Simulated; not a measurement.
# Structure: 1T-GeS₂ bilayer

1T-GeS₂ bilayer; a = 3.413 Å in the plane. The picture shows the structure after relaxing cell and atoms with PBE with D3(BJ) dispersion.

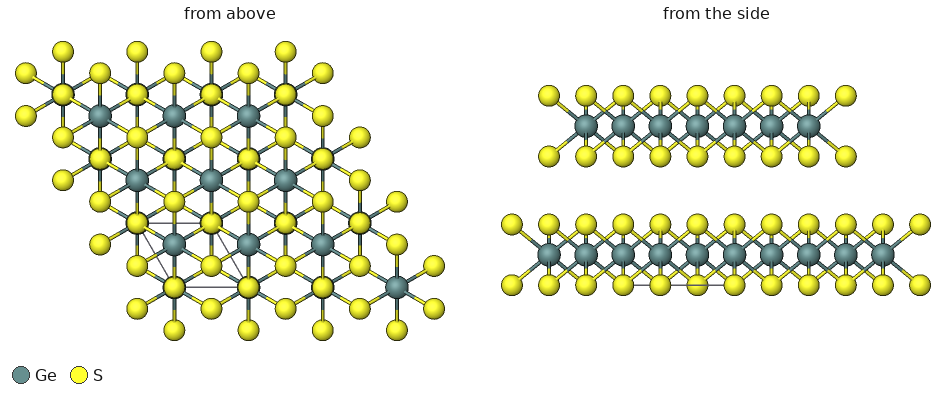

Two layers lie on one another. The gap between them, from the highest nuclei of one to the lowest of the next, measures 3.13 Å, and no bonds cross it. The closest atoms on its two sides are 3.70 Å apart. Around each Ge lie six S, at the corners of a regular octahedron, 2.41–2.42 Å away. Seen from above, the upper and lower neighbours of Ge show at different places, turned by about 60°, which tells the octahedron from a prism.

Run time: 45 s on 4 threads of Intel Xeon Platinum 8488C (Sapphire Rapids), shared host (cell relaxation, PBE-D3(BJ), GeS2, 6 atoms, k-mesh 12×12×1, cutoff 420 eV).
